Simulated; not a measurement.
# Li2H5: what a guessed cell relaxes into, part 2 of 3

The task: take a trial cell of Li2H5 to zero force and stress.

DFT PBE, scalar-relativistic, plane waves, PAW. The steps go on from the part before.

### 3 Rough relaxation on the coarse mesh

Changes to input.yaml since step 2:

```diff
@@ -26 +26,6 @@
   eigenvalues: true
+relax:
+  adjacent_minimum: "off"
+  f_tol: 0.04
+  max_steps: 70
+  cell: { stress_tol: 0.4 }
```

The run is started by

```
> dft run input.yaml --threads 1 --pin off --max-ram 2048MiB --backend cpu --events-out ev --progress --plain --runs-dir out
```

The log of the run:

```text
Warning: RAYON_NUM_THREADS=1 ignored (pool sized by the plan → 1); use --threads N
basis.fft_grid_basis auto: the FFT boxes are laid along the combinations [[1, 0, -1], [0, 1, -1], [0, 0, 1]] of the cell's own vectors, 2.913, 2.913 and 6.955 Å long. The dense box has 20×20×48 points. Along the cell's own vectors, as sized, it would have 48×48×48, 5.76 times as many. Of the 12 symmetry operations that the crystal satisfies within crystal.symmetry.tolerance (time reversal apart; of a slab, those that keep its plane) the dense box along the cell's own vectors carries 12, and the one as laid loses 8 of those. basis.fft_grid_basis: typed keeps the cell's own vectors: state it where this run's energies or levels are differenced outside the engine with another run's, or held beside a run that keeps those vectors.
Engine: dft, aarch64-unknown-linux-gnu
Pseudopotentials: kind: paw
Pseudopotential: Li, paw, valence charge 3, recommended cutoff 420 eV (normal), Li.paw
Pseudopotential: H, paw, valence charge 1, recommended cutoff 420 eV (normal), H.paw
Functional definition: PBE
  parameter kappa = 0.804
  parameter beta = 0.06672455060314922
  exchange = pbe_x(kappa = kappa, mu = beta*pi^2/3)
  correlation = pbe_c(beta = beta)
Crystal: 7 atoms, lattice volume = 49.587 Å³
Basis set: ecut = 420 eV, 971 PW (Γ), FFT grids on a1−a3, a2−a3, a3, exchange–correlation on 40×40×96 points (8 copies of the dense FFT grid, shifted against one another)
Bands: 13, of which v1, the nominal top of the filled ones, is band 6 counted from 1 (5 counted from 0)
Symmetry: 12 space group operations
Space group: R-3m (ITA 166), of the structure as read, at distance tolerance 3.7e-5 Å
k-points: 32 of 216
Non-local potential: Li, projectors of the file, l = 0: 3, l = 1: 2, l = 2: 1
Non-local potential: H, projectors of the file, l = 0: 2, l = 1: 1
PAW form: soft (Blöchl's): semilocal exchange-correlation on the pseudo side does not see the compensation charge
PAW one-centre angular grid: Li, 110 points (default); XC on 64 Gauss nodes
PAW one-centre angular grid: H, 110 points (default); XC on 64 Gauss nodes
Initial density: superposition of atomic densities (neutral atoms: chi_scale 0, normalization atom), corrected by the library's trained network
Initial wavefunctions: pseudopotential atomic-orbital guess
Functional: x = pbe(κ = 0.804, μ = 0.2195149727645171), c = pbe(β = 0.06672455060314922)
SCF iter   1: F=—  HF=-485.499125 eV  |F-HF|=—  |Δ(HF+E_count)|=         —  Δρ=8.15e-3  dr2=6.26e-2  ethr=1.77e-3  ⟨swp⟩=5.0  Hψ=2163  notcnv=0
preconditioner: auto → none  [insulator: Δε(μ)=0.246 eV  Ē_g=10.792 eV  σ=0.100 eV  W_gap=0.91  n_scr=4 (ndim 8)  ℏωp=14.0 eV  f_vac=0.000  D(μ)=0.19/eV (n_scr^D=0)  ε∞_Penn≈2.7]
SCF iter   2: F=—  HF=-485.489880 eV  |F-HF|=—  |Δ(HF+E_count)|=   9.25e-3  Δρ=4.71e-3  dr2=5.09e-2  ethr=5.69e-4  ⟨swp⟩=1.8  Hψ=730  notcnv=0  defer=62
SCF iter   3: F=—  HF=-485.483323 eV  |F-HF|=—  |Δ(HF+E_count)|=   6.56e-3  Δρ=2.29e-3  dr2=2.88e-3  ethr=4.62e-4  ⟨swp⟩=1.0  Hψ=322  notcnv=0  defer=62
SCF iter   4: F=—  HF=-485.483109 eV  |F-HF|=—  |Δ(HF+E_count)|=   2.14e-4  Δρ=7.14e-4  dr2=4.84e-4  ethr=2.62e-5  ⟨swp⟩=1.1  Hψ=576  notcnv=0  defer=42
SCF iter   5: F=—  HF=-485.483076 eV  |F-HF|=—  |Δ(HF+E_count)|=   3.33e-5  Δρ=2.70e-4  dr2=9.74e-5  ethr=4.40e-6  ⟨swp⟩=1.0  Hψ=374  notcnv=0  defer=40
SCF iter   6: F=—  HF=-485.483057 eV  |F-HF|=—  |Δ(HF+E_count)|=   1.88e-5  Δρ=3.71e-5  dr2=2.28e-6  ethr=8.85e-7  ⟨swp⟩=1.0  Hψ=326  notcnv=0  defer=41
SCF iter   7: F=-485.483057 eV  HF=-485.483057 eV  |F-HF|=7.02e-8  |Δ(HF+E_count)|=   3.85e-7  Δρ=6.14e-6  dr2=8.10e-8  ethr=9.09e-10  ⟨swp⟩=6.4  Hψ=1770  notcnv=0
SCF 1 converged in 7 iterations: F = -485.483057 eV  dr2 = 8.10e-8
relax step   1: F+E_penalty+E_count = -485.48305687 eV  Δ(F+E_penalty+E_count) = +0.000e0 eV  max|allowed force component| = 9.174e-1 eV/Å  Δτ_max = 0.0000 Å  P = -7.693 GPa  Ω = 49.587 Å³  (7 SCF iters, dr2 threshold 1.00e-7 eV, accepted)
Crystal: 7 atoms, lattice volume = 45.125 Å³
Basis set: ecut = 420 eV, 873 PW (Γ), FFT grids on a1−a3, a2−a3, a3, exchange–correlation on 40×40×96 points (8 copies of the dense FFT grid, shifted against one another)
Initial density: handed on by an earlier stage of this run
Initial wavefunctions: those handed on with the density
iter 1 solved again at ethr=6.35e-4 eV; its pass at ethr=3.10e-3 eV (dr2=6.99e-2 eV) is discarded
SCF iter   1: F=—  HF=-486.014325 eV  |F-HF|=—  |Δ(HF+E_count)|=         —  Δρ=1.20e-2  dr2=6.99e-2  ethr=6.35e-4  ⟨swp⟩=1.0  Hψ=3064  notcnv=0
preconditioner: auto → none  [insulator: Δε(μ)=0.999 eV  Ē_g=11.552 eV  σ=0.100 eV  W_gap=0.62  n_scr=4 (ndim 8)  ℏωp=14.6 eV  f_vac=0.000  D(μ)=0.95/eV (n_scr^D=2)  ε∞_Penn≈2.6]
SCF iter   2: F=—  HF=-485.997319 eV  |F-HF|=—  |Δ(HF+E_count)|=   1.70e-2  Δρ=5.60e-3  dr2=1.33e-2  ethr=6.35e-4  ⟨swp⟩=1.0  Hψ=416  notcnv=0
SCF iter   3: F=—  HF=-485.993740 eV  |F-HF|=—  |Δ(HF+E_count)|=   3.58e-3  Δρ=6.06e-4  dr2=1.21e-4  ethr=1.20e-4  ⟨swp⟩=1.1  Hψ=422  notcnv=0
SCF iter   4: F=—  HF=-485.993778 eV  |F-HF|=—  |Δ(HF+E_count)|=   3.83e-5  Δρ=1.38e-4  dr2=1.07e-5  ethr=1.10e-6  ⟨swp⟩=2.2  Hψ=501  notcnv=0
SCF iter   5: F=—  HF=-485.993780 eV  |F-HF|=—  |Δ(HF+E_count)|=   1.43e-6  Δρ=4.43e-5  dr2=1.52e-6  ethr=9.77e-8  ⟨swp⟩=1.0  Hψ=416  notcnv=0
SCF iter   6: F=-485.993779 eV  HF=-485.993780 eV  |F-HF|=5.80e-7  |Δ(HF+E_count)|=   1.22e-7  Δρ=1.91e-5  dr2=6.67e-7  ethr=6.36e-9  ⟨swp⟩=4.2  Hψ=1714  notcnv=0
SCF 2 converged in 6 iterations: F = -485.993779 eV  dr2 = 6.67e-7
relax step   2: F+E_penalty+E_count = -485.99377930 eV  Δ(F+E_penalty+E_count) = -5.107e-1 eV  max|allowed force component| = 7.163e-1 eV/Å  Δτ_max = 0.1839 Å  P = -5.685 GPa  Ω = 45.125 Å³  energy of the carried Pulay correction = +4.427e-3 eV  (6 SCF iters, dr2 threshold 7.00e-7 eV, accepted)
Crystal: 7 atoms, lattice volume = 40.700 Å³
Basis set: ecut = 420 eV, 807 PW (Γ), FFT grids on a1−a3, a2−a3, a3, exchange–correlation on 40×40×96 points (8 copies of the dense FFT grid, shifted against one another)
iter 1 solved again at ethr=1.01e-3 eV; its pass at ethr=3.10e-3 eV (dr2=1.11e-1 eV) is discarded
SCF iter   1: F=—  HF=-486.312777 eV  |F-HF|=—  |Δ(HF+E_count)|=         —  Δρ=1.52e-2  dr2=1.11e-1  ethr=1.01e-3  ⟨swp⟩=1.2  Hψ=2995  notcnv=0
preconditioner: auto → none  [insulator: Δε(μ)=0.550 eV  Ē_g=12.419 eV  σ=0.100 eV  W_gap=0.52  n_scr=4 (ndim 8)  ℏωp=15.4 eV  f_vac=0.000  D(μ)=0.69/eV (n_scr^D=2)  ε∞_Penn≈2.5]
SCF iter   2: F=—  HF=-486.284548 eV  |F-HF|=—  |Δ(HF+E_count)|=   2.82e-2  Δρ=6.70e-3  dr2=1.57e-2  ethr=1.01e-3  ⟨swp⟩=1.7  Hψ=458  notcnv=0
SCF iter   3: F=—  HF=-486.279988 eV  |F-HF|=—  |Δ(HF+E_count)|=   4.56e-3  Δρ=1.30e-3  dr2=1.53e-3  ethr=1.43e-4  ⟨swp⟩=1.1  Hψ=490  notcnv=0
SCF iter   4: F=—  HF=-486.279706 eV  |F-HF|=—  |Δ(HF+E_count)|=   2.81e-4  Δρ=3.58e-4  dr2=3.13e-5  ethr=1.39e-5  ⟨swp⟩=1.0  Hψ=421  notcnv=0
SCF iter   5: F=—  HF=-486.279721 eV  |F-HF|=—  |Δ(HF+E_count)|=   1.42e-5  Δρ=4.67e-5  dr2=7.21e-7  ethr=2.85e-7  ⟨swp⟩=2.4  Hψ=548  notcnv=0
SCF iter   6: F=-486.279721 eV  HF=-486.279721 eV  |F-HF|=3.87e-9  |Δ(HF+E_count)|=   4.80e-7  Δρ=4.75e-6  dr2=1.21e-8  ethr=6.36e-9  ⟨swp⟩=5.1  Hψ=1834  notcnv=0
SCF 3 converged in 6 iterations: F = -486.279721 eV  dr2 = 1.21e-8
relax step   3: F+E_penalty+E_count = -486.27972098 eV  Δ(F+E_penalty+E_count) = -2.859e-1 eV  max|allowed force component| = 1.639e-1 eV/Å  Δτ_max = 0.1919 Å  P = -1.364 GPa  Ω = 40.700 Å³  energy of the carried Pulay correction = +9.252e-3 eV  (6 SCF iters, dr2 threshold 7.00e-7 eV, accepted)
Crystal: 7 atoms, lattice volume = 39.835 Å³
Basis set: ecut = 420 eV, 805 PW (Γ), FFT grids on a1−a3, a2−a3, a3, exchange–correlation on 40×40×96 points (8 copies of the dense FFT grid, shifted against one another)
iter 1 solved again at ethr=4.41e-4 eV; its pass at ethr=3.10e-3 eV (dr2=4.85e-2 eV) is discarded
SCF iter   1: F=—  HF=-486.299643 eV  |F-HF|=—  |Δ(HF+E_count)|=         —  Δρ=6.24e-3  dr2=4.87e-2  ethr=4.41e-4  ⟨swp⟩=1.3  Hψ=3114  notcnv=0
preconditioner: auto → none  [insulator: Δε(μ)=0.458 eV  Ē_g=12.589 eV  σ=0.100 eV  W_gap=0.50  n_scr=4 (ndim 8)  ℏωp=15.6 eV  f_vac=0.000  D(μ)=0.63/eV (n_scr^D=2)  ε∞_Penn≈2.5]
SCF iter   2: F=—  HF=-486.290730 eV  |F-HF|=—  |Δ(HF+E_count)|=   8.91e-3  Δρ=1.86e-3  dr2=8.07e-4  ethr=4.41e-4  ⟨swp⟩=1.4  Hψ=430  notcnv=0
SCF iter   3: F=—  HF=-486.290734 eV  |F-HF|=—  |Δ(HF+E_count)|=   4.04e-6  Δρ=9.96e-4  dr2=2.69e-4  ethr=7.34e-6  ⟨swp⟩=1.0  Hψ=465  notcnv=0
SCF iter   4: F=—  HF=-486.290734 eV  |F-HF|=—  |Δ(HF+E_count)|=   2.42e-7  Δρ=1.35e-4  dr2=5.98e-6  ethr=2.45e-6  ⟨swp⟩=1.0  Hψ=399  notcnv=0
iter 5 did not close the SCF: its close was put off for the readings that it lacked (scf_convergence_deferred on its scf_iter line)
SCF iter   5: F=-486.290735 eV  HF=-486.290735 eV  |F-HF|=1.83e-8  |Δ(HF+E_count)|=   5.45e-7  Δρ=1.32e-5  dr2=3.34e-8  ethr=5.43e-8  ⟨swp⟩=1.0  Hψ=399  notcnv=0
SCF iter   6: F=-486.290735 eV  HF=-486.290735 eV  |F-HF|=4.01e-10  |Δ(HF+E_count)|=   2.43e-8  Δρ=1.44e-6  dr2=3.42e-10  ethr=3.04e-10  ⟨swp⟩=1.9  Hψ=1323  notcnv=0
SCF 4 converged in 6 iterations: F = -486.290735 eV  dr2 = 3.42e-10
relax step   4: F+E_penalty+E_count = -486.29073471 eV  Δ(F+E_penalty+E_count) = -1.101e-2 eV  max|allowed force component| = 5.225e-2 eV/Å  Δτ_max = 0.0404 Å  P = -0.291 GPa  Ω = 39.835 Å³  energy of the carried Pulay correction = +1.025e-2 eV  (6 SCF iters, dr2 threshold 7.00e-7 eV, accepted)
Crystal: 7 atoms, lattice volume = 39.766 Å³
Basis set: ecut = 420 eV, 783 PW (Γ), FFT grids on a1−a3, a2−a3, a3, exchange–correlation on 40×40×96 points (8 copies of the dense FFT grid, shifted against one another)
iter 1 solved again at ethr=1.00e-4 eV; its pass at ethr=3.10e-3 eV (dr2=1.10e-2 eV) is discarded
SCF iter   1: F=—  HF=-486.295140 eV  |F-HF|=—  |Δ(HF+E_count)|=         —  Δρ=3.34e-3  dr2=1.12e-2  ethr=1.00e-4  ⟨swp⟩=1.4  Hψ=2786  notcnv=0
preconditioner: auto → none  [insulator: Δε(μ)=0.766 eV  Ē_g=12.603 eV  σ=0.100 eV  W_gap=0.53  n_scr=4 (ndim 8)  ℏωp=15.6 eV  f_vac=0.000  D(μ)=0.74/eV (n_scr^D=2)  ε∞_Penn≈2.5]
SCF iter   2: F=—  HF=-486.292880 eV  |F-HF|=—  |Δ(HF+E_count)|=   2.26e-3  Δρ=1.16e-3  dr2=4.00e-4  ethr=1.00e-4  ⟨swp⟩=1.0  Hψ=416  notcnv=0
SCF iter   3: F=—  HF=-486.292851 eV  |F-HF|=—  |Δ(HF+E_count)|=   2.91e-5  Δρ=6.21e-4  dr2=1.07e-4  ethr=3.64e-6  ⟨swp⟩=1.1  Hψ=418  notcnv=0
iter 4 did not close the SCF: its close was put off for the readings that it lacked (scf_convergence_deferred on its scf_iter line)
SCF iter   4: F=-486.292847 eV  HF=-486.292847 eV  |F-HF|=3.27e-7  |Δ(HF+E_count)|=   4.31e-6  Δρ=5.84e-5  dr2=6.74e-7  ethr=9.76e-7  ⟨swp⟩=1.0  Hψ=416  notcnv=0
iter 5 did not close the SCF: its close was put off for the readings that it lacked (scf_convergence_deferred on its scf_iter line)
SCF iter   5: F=-486.292847 eV  HF=-486.292847 eV  |F-HF|=2.07e-8  |Δ(HF+E_count)|=   3.91e-7  Δρ=9.97e-6  dr2=4.82e-8  ethr=6.13e-9  ⟨swp⟩=2.4  Hψ=512  notcnv=0
SCF iter   6: F=-486.292847 eV  HF=-486.292847 eV  |F-HF|=2.73e-10  |Δ(HF+E_count)|=   5.87e-9  Δρ=5.15e-7  dr2=3.20e-10  ethr=4.38e-10  ⟨swp⟩=2.0  Hψ=1117  notcnv=0
SCF 5 converged in 6 iterations: F = -486.292847 eV  dr2 = 3.20e-10
relax step   5: F+E_penalty+E_count = -486.29284725 eV  Δ(F+E_penalty+E_count) = -2.113e-3 eV  max|allowed force component| = 7.460e-2 eV/Å  Δτ_max = 0.0426 Å  P = -0.117 GPa  Ω = 39.766 Å³  energy of the carried Pulay correction = +1.033e-2 eV  (6 SCF iters, dr2 threshold 7.00e-7 eV, accepted)
Crystal: 7 atoms, lattice volume = 39.731 Å³
Basis set: ecut = 420 eV, 771 PW (Γ), FFT grids on a1−a3, a2−a3, a3, exchange–correlation on 40×40×96 points (8 copies of the dense FFT grid, shifted against one another)
iter 1 solved again at ethr=7.97e-6 eV; its pass at ethr=3.10e-3 eV (dr2=8.76e-4 eV) is discarded
SCF iter   1: F=—  HF=-486.294758 eV  |F-HF|=—  |Δ(HF+E_count)|=         —  Δρ=1.04e-3  dr2=8.95e-4  ethr=7.97e-6  ⟨swp⟩=1.0  Hψ=2593  notcnv=0
preconditioner: auto → none  [insulator: Δε(μ)=0.714 eV  Ē_g=12.617 eV  σ=0.100 eV  W_gap=0.52  n_scr=4 (ndim 8)  ℏωp=15.6 eV  f_vac=0.000  D(μ)=0.69/eV (n_scr^D=2)  ε∞_Penn≈2.5]
SCF iter   2: F=—  HF=-486.294597 eV  |F-HF|=—  |Δ(HF+E_count)|=   1.61e-4  Δρ=4.31e-4  dr2=4.62e-5  ethr=7.97e-6  ⟨swp⟩=1.0  Hψ=416  notcnv=0
SCF iter   3: F=—  HF=-486.294591 eV  |F-HF|=—  |Δ(HF+E_count)|=   5.96e-6  Δρ=1.98e-4  dr2=9.93e-6  ethr=4.20e-7  ⟨swp⟩=1.0  Hψ=416  notcnv=0
iter 4 did not close the SCF: its close was put off for the readings that it lacked (scf_convergence_deferred on its scf_iter line)
SCF iter   4: F=-486.294592 eV  HF=-486.294592 eV  |F-HF|=1.67e-8  |Δ(HF+E_count)|=   3.68e-7  Δρ=9.02e-6  dr2=1.47e-8  ethr=9.03e-8  ⟨swp⟩=1.0  Hψ=416  notcnv=0
iter 5 did not close the SCF: its close was put off for the readings that it lacked (scf_convergence_deferred on its scf_iter line)
SCF iter   5: F=-486.294592 eV  HF=-486.294592 eV  |F-HF|=5.81e-10  |Δ(HF+E_count)|=   1.83e-8  Δρ=1.99e-6  dr2=1.65e-9  ethr=1.34e-10  ⟨swp⟩=2.0  Hψ=511  notcnv=0
SCF iter   6: F=-486.294592 eV  HF=-486.294592 eV  |F-HF|=4.32e-12  |Δ(HF+E_count)|=  3.09e-10  Δρ=7.87e-8  dr2=5.02e-12  ethr=1.50e-11  ⟨swp⟩=1.7  Hψ=1056  notcnv=0
SCF 6 converged in 6 iterations: F = -486.294592 eV  dr2 = 5.02e-12
relax step   6: F+E_penalty+E_count = -486.29459164 eV  Δ(F+E_penalty+E_count) = -1.744e-3 eV  max|allowed force component| = 9.870e-3 eV/Å  Δτ_max = 0.0203 Å  P = -0.081 GPa  Ω = 39.731 Å³  energy of the carried Pulay correction = +1.037e-2 eV  (6 SCF iters, dr2 threshold 3.48e-7 eV, accepted)
Basis set: ecut = 420 eV, 771 PW (Γ), FFT grids on a1−a3, a2−a3, a3, exchange–correlation on 40×40×90 points (8 copies of the dense FFT grid, shifted against one another)
Initial wavefunctions: pseudopotential atomic-orbital guess (no wavefunctions were taken with the density)
iter 1 solved again at ethr=8.18e-8 eV; its pass at ethr=3.10e-3 eV (dr2=9.00e-6 eV) is discarded
SCF iter   1: F=—  HF=-486.287694 eV  |F-HF|=—  |Δ(HF+E_count)|=         —  Δρ=5.03e-4  dr2=9.42e-6  ethr=8.18e-8  ⟨swp⟩=2.4  Hψ=2946  notcnv=0
preconditioner: auto → none  [insulator: Δε(μ)=0.686 eV  Ē_g=12.617 eV  σ=0.100 eV  W_gap=0.51  n_scr=4 (ndim 8)  ℏωp=15.6 eV  f_vac=0.000  D(μ)=0.68/eV (n_scr^D=2)  ε∞_Penn≈2.5]
SCF iter   2: F=—  HF=-486.287751 eV  |F-HF|=—  |Δ(HF+E_count)|=   5.65e-5  Δρ=2.56e-4  dr2=2.38e-6  ethr=8.18e-8  ⟨swp⟩=2.1  Hψ=513  notcnv=0
SCF iter   3: F=—  HF=-486.287776 eV  |F-HF|=—  |Δ(HF+E_count)|=   2.50e-5  Δρ=4.47e-6  dr2=1.11e-8  ethr=2.16e-8  ⟨swp⟩=2.0  Hψ=526  notcnv=0
iter 4 did not close the SCF: its close was put off for the readings that it lacked (scf_convergence_deferred on its scf_iter line)
SCF iter   4: F=-486.287776 eV  HF=-486.287776 eV  |F-HF|=5.26e-10  |Δ(HF+E_count)|=   5.26e-9  Δρ=1.86e-6  dr2=1.24e-9  ethr=1.00e-10  ⟨swp⟩=1.4  Hψ=441  notcnv=0
iter 5 did not close the SCF: its close was put off for the readings that it lacked (scf_convergence_deferred on its scf_iter line)
SCF iter   5: F=-486.287776 eV  HF=-486.287776 eV  |F-HF|=4.38e-11  |Δ(HF+E_count)|=   1.10e-9  Δρ=5.49e-7  dr2=1.06e-10  ethr=1.13e-11  ⟨swp⟩=2.0  Hψ=526  notcnv=0
SCF iter   6: F=-486.287776 eV  HF=-486.287776 eV  |F-HF|=9.66e-13  |Δ(HF+E_count)|=  9.86e-11  Δρ=8.29e-8  dr2=2.44e-12  ethr=1.00e-12  ⟨swp⟩=1.0  Hψ=1076  notcnv=0
SCF 7 converged in 6 iterations: F = -486.287776 eV  dr2 = 2.44e-12
relax step   7: F+E_penalty+E_count = -486.28777591 eV  Δ(F+E_penalty+E_count) = +6.816e-3 eV  max|allowed force component| = 1.006e-2 eV/Å  Δτ_max = 0.0000 Å  P = -0.193 GPa  Ω = 39.731 Å³  stress off target by 2.96e-1 GPa  SCF on the basis re-selected at this cell (its energy is not comparable with the rows above)  (6 SCF iters)
basis re-selected at this cell: Δ(F+E_penalty+E_count) = +6.816e-3 eV, ΔP = -0.113 GPa vs the last step (what re-selecting the basis moved, of the pressure what is left beyond the Pulay correction that the steps carried, after the strain that the cell walked since its last selection, with what the two solves' SCF thresholds leave and, on support functions, any second-order correction that the steps lacked; it is no measure of the basis error at this ecutwfc). The dense FFT grid was sized anew with the basis: this SCF ran on 20×20×45 points, the steps before it on 20×20×48, so part of this shift can come from that change (see relax.cell in the input reference). This SCF's stress stands 2.96e-1 GPa from its target on what of the cell is left free (relax.cell.stress_tol is 4.00e-1 GPa) and its largest allowed force component is 1.01e-2 eV/Å (relax.f_tol is 4.00e-2 eV/Å): within both
SCF converged after 6 iterations
Free energy (F): -486.287776 eV
Harris-Foulkes:  -486.287776 eV  (|F-HF|=9.66e-13)
Internal energy: -486.284356 eV  (E = F + TS)
E sigma→0 (E₀):  -486.286066 eV
Entropy (-TS):   -0.003420 eV (-0.489 meV/atom)
Fermi energy:    2.071564 eV
--- Per-component energies (eV) ---
  E_band       = -186.372628
  E_kinetic    = 108.737511
  E_local      = -257.948283  (includes V_loc(G=0)·N_el)
  E_nonlocal   = -59.837728
  E_hartree    = 67.928350
  E_xc         = -65.743647
  E_vxc        = -85.146683  (∫ρ·V_xc dr)
  E_paw        = -44.175648  (= ΣΔE_a)
  E_vpaw       = -28.029011  (= ΣTr[D̂ρ^β])
  E_aug_tail   = -0.005134  (compensation charges beyond the density's cutoff)
  E_ewald      = -235.239777
  E_smearing   = -0.003420  (= −TS)
  E_closure    = 0.000000  (closes the sum)
  Σ components = -486.287776   (vs F -486.287776, Δ=0.00e0)
--- Forces (eV/Å), atoms counted from 1 ---
  atom   1  Li    -0.00000000    -0.00000000    -0.00932202
  atom   2  Li     0.00000000     0.00000000     0.00932202
  atom   3  H     -0.00000000    -0.00000000    -0.01006393
  atom   4  H      0.00000000     0.00000000     0.01006393
  atom   5  H      0.00000000     0.00000000     0.00276807
  atom   6  H     -0.00000000    -0.00000000    -0.00276807
  atom   7  H     -0.00000000     0.00000000     0.00000000
  max |Σ_I F_I| component: 1.73e-18 eV/Å
--- Stress (GPa, compression-positive) ---
       -0.142249      -0.000000       0.000000
       -0.000000      -0.142249      -0.000000
        0.000000      -0.000000      -0.295833
  P = ⅓ Tr σ = -0.1934 GPa (-1.934 kbar)
--- Band table (eV; the first three rows and the last of 32) ---
  k-point 0: bands = ["-43.0365", "-43.0237", "-7.4171", "-6.1856", "-0.7804", "8.0283", "8.2295", "10.7806", "13.6885", "16.7289", "18.2163", "18.2163", "18.8196"]
  k-point 1: bands = ["-43.0252", "-43.0132", "-6.8381", "-5.5237", "-0.4523", "7.2329", "8.2899", "8.4974", "12.1102", "13.9767", "15.3148", "15.5881", "16.5010"]
  k-point 2: bands = ["-43.0024", "-42.9921", "-5.1558", "-3.6137", "0.1120", "3.9113", "4.4182", "7.5571", "11.9946", "12.4510", "13.2541", "13.6220", "14.2097"]
  k-point 31: bands = ["-43.0347", "-43.0255", "-6.9946", "-6.8045", "0.1168", "4.8242", "10.2274", "10.9826", "15.6456", "17.5654", "17.7948", "17.7948", "19.0612"]
--- Relaxed structure (6 steps of the walk, 6 accepted, 1 SCFs on fresh bases) ---
  F+E_penalty+E_count = -486.28777591 eV   max|allowed force component| = 1.006e-2 eV/Å   (the final SCF, on the basis selected at the relaxed cell)
  cell:  # Å, volume = 39.7306 Å³
    - [1.3757607013944222, 0.7942958112905767, 6.05965913480727]
    - [-1.3757607013944222, 0.7942958112905767, 6.05965913480727]
    - [-8.228240231841294e-34, -1.5885916225811547, 6.05965913480727]
  atoms:
    - { symbol: Li, position: [0.07668995661080773, 0.07668995661080773, 0.07668995661080771] }
    - { symbol: Li, position: [0.9233100433891925, 0.9233100433891925, 0.9233100433891924] }
    - { symbol: H, position: [0.20701865947631914, 0.20701865947631914, 0.20701865947631914] }
    - { symbol: H, position: [0.7929813405236809, 0.7929813405236809, 0.7929813405236809] }
    - { symbol: H, position: [0.3319483372461287, 0.3319483372461287, 0.33194833724612866] }
    - { symbol: H, position: [0.6680516627538715, 0.6680516627538715, 0.6680516627538715] }
    - { symbol: H, position: [0.5, 0.5, 0.5] }
```

Wall time 10 s (1 thread of Arm Neoverse V1, shared host); peak memory 0.29 GiB.

The steps of the relaxation:

| step | E - E(step 1) (eV/cell) | largest force component (eV/Å) | pressure (GPa) | volume (Å³) |
| --- | --- | --- | --- | --- |
| 1 | 0.0000 | 0.9174 | -7.69 | 49.59 |
| 2 | -0.5107 | 0.7163 | -5.69 | 45.13 |
| 3 | -0.7967 | 0.1639 | -1.36 | 40.70 |
| 4 | -0.8077 | 0.0523 | -0.29 | 39.83 |
| 5 | -0.8098 | 0.0746 | -0.12 | 39.77 |
| 6 | -0.8115 | 0.0099 | -0.08 | 39.73 |
| 7 | -0.8047 | 0.0101 | -0.19 | 39.73 |

Step 1 is the start. Step 7 repeats the geometry before it on a plane-wave basis chosen anew for that cell, so its energy need not be comparable with the rows above.

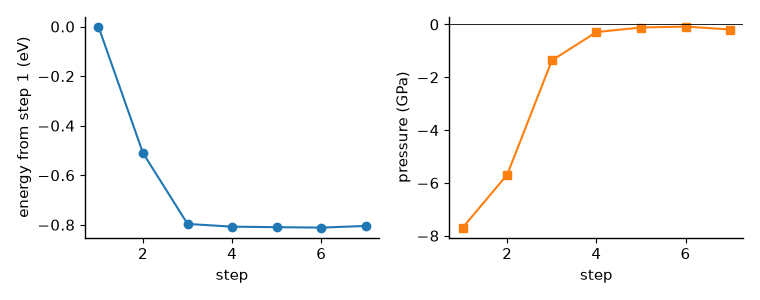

Energy and pressure along the relaxation.

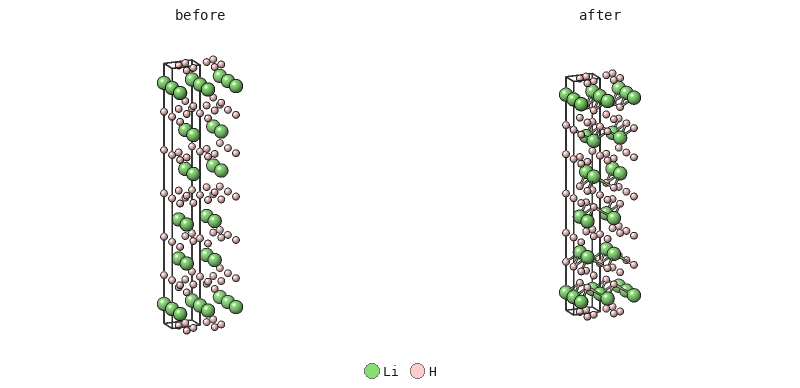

The structure before (left) and after (right) the relaxation, drawn at the same scale.

Lengths and angles in the start's conventional setting:

|  | before | after | change |
| --- | --- | --- | --- |
| a (Å) | 2.913 | 2.752 | -5.5 % |
| b (Å) | 2.913 | 2.752 | -5.5 % |
| c (Å) | 20.247 | 18.179 | -10.2 % |
| volume (Å³/atom) | 7.08 | 5.68 | -19.9 % |
| shortest distance (Å) | 1.682 | 1.589 | -5.5 % |
| space group (0.01 Å) | R-3m | R-3m | same |

The run keeps the 12 symmetry operations of the start, so it could not have lowered the symmetry.

(Part 2 of 3 ends here.)
